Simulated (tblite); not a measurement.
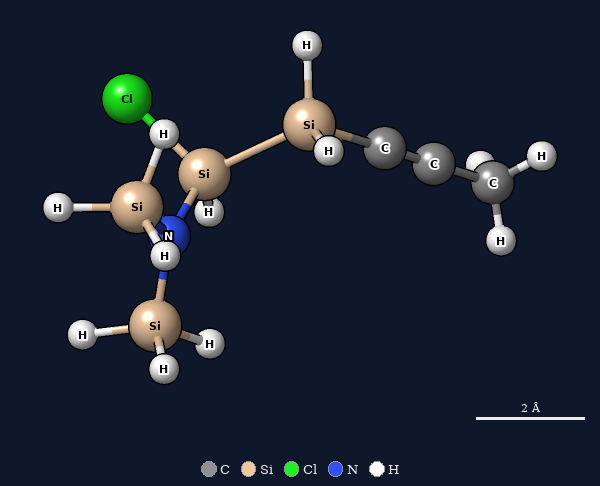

Fig. 1: The input geometry (ball-and-stick view, seen at a tilt). Bond lengths as drawn: Cl–Si 2.03 Å, C–C 1.21 to 1.45 Å, C–H 1.09 Å, C–Si 1.85 Å, H–Si 1.46 to 1.47 Å, N–Si 1.74 to 1.75 Å and Si–Si 2.31 Å.

**Run report: C₃H₁₂ClNSi₄, frequency calculation**

C₃H₁₂ClNSi₄, computed with GFN2-xTB harmonic vibrations, gas phase (tblite 0.8.0).

It belongs to a series of runs on one base structure; here: H on Si replaced by propynyl.

**Input file**
```
{"job": {"kind": "ir", "xc": "GFN2-xTB", "basis": "xTB"}, "charge": 0, "multiplicity": 1}
C      4.644866    -0.521822    -0.894366
C      3.451928    -0.252468    -0.123265
C      2.458200    -0.027269     0.522712
Si     0.928835     0.316042     1.498539
Si    -0.687398     1.175844     0.089489
Cl    -1.367449     2.987146     0.704179
N     -2.064033     0.098144     0.039883
Si    -2.617574    -0.594330    -1.459895
Si    -3.046368    -0.134167     1.462642
H      4.961169     0.379393    -1.419404
H      5.448772    -0.847192    -0.234339
H      4.447861    -1.306401    -1.624787
H      1.317363     1.253904     2.566567
H      0.548100    -0.952141     2.144300
H     -0.307242     1.405529    -1.306415
H     -1.440470    -0.751558    -2.312393
H     -3.606900     0.285258    -2.088539
H     -3.208630    -1.893565    -1.150835
H     -4.309166     0.592483     1.323785
H     -3.282189    -1.569711     1.602851
H     -2.278598     0.373825     2.599860
```

The first line tells a small driver script what to run in tblite; the rest is the geometry in Å.

Hardware: 1 CPU thread, shared host.

Launch command:
```bash
OMP_NUM_THREADS=1 python <driver script> task.json out
```

**What the program printed**
```
mode    cm-1     km/mol
  1      -4.7      0.23
  2       9.9      0.05
  3      16.4      0.24
  4      38.8      0.14
  5      48.0      0.58
  6      57.4      0.39
  7      88.5      2.51
  8     108.7      2.79
  9     118.6      2.56
 10     144.5      2.21
 11     190.1      8.18
 12     209.7      2.19
 13     221.9     10.15
 14     251.3     12.00
 15     315.9      0.14
 16     319.2      1.86
 17     404.0     24.11
 18     413.2     53.60
 19     508.5     37.51
 20     517.6      9.37
 21     553.0      2.49
 22     563.0     19.57
 23     564.8     17.88
 24     571.7     17.12
 25     588.0      2.43
 26     596.4     60.81
 27     617.5    773.71
 28     681.6    217.86
 29     706.5    173.10
 30     767.5     23.73
 31     769.9     10.09
 32     780.4    208.97
 33     787.2    192.71
 34     788.1    190.33
 35     803.2    793.03
 36     829.1    315.36
 37     962.1    497.75
 38     970.3    466.58
 39    1014.2      6.10
 40    1015.2      6.14
 41    1103.9      0.81
 42    1381.5      2.66
 43    1448.3      6.62
 44    1449.3      7.47
 45    2160.5    375.88
 46    2174.6     98.10
 47    2203.0    221.72
 48    2227.6    135.21
 49    2249.6    534.84
 50    2252.9    308.91
 51    2264.9    173.40
 52    2269.6    186.05
 53    2282.3    640.42
 54    2314.1    227.97
 55    3002.9     16.75
 56    3003.3     16.38
 57    3010.1     24.85
```

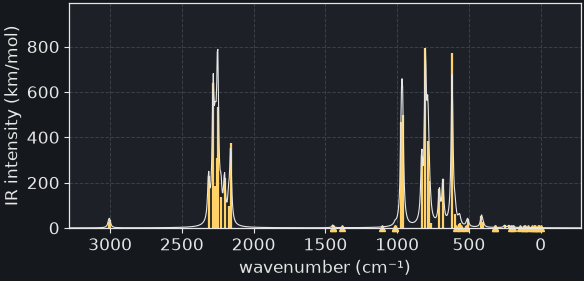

Fig. 2: Harmonic infrared spectrum, unscaled: sticks (degenerate modes added up, dark ones marked on the axis) with a Lorentzian envelope of 16 cm⁻¹ full width, scaled to the tallest stick. 57 modes from 5i to 3010 cm⁻¹, none imaginary beyond the noise of the force constants (under 8i cm⁻¹). The strongest line is at 803 cm⁻¹ (793 km/mol).

**Key numbers**

| quantity | value |
| --- | --- |
| outcome | converged |
| total energy | −734.3206 eV |
| zero-point energy | 79.6430 kcal/mol |
| wall time | 1.5 s |
| peak memory | 0.18 GiB |

Hardware: one thread of Arm Neoverse V2. The machine was shared with other jobs.
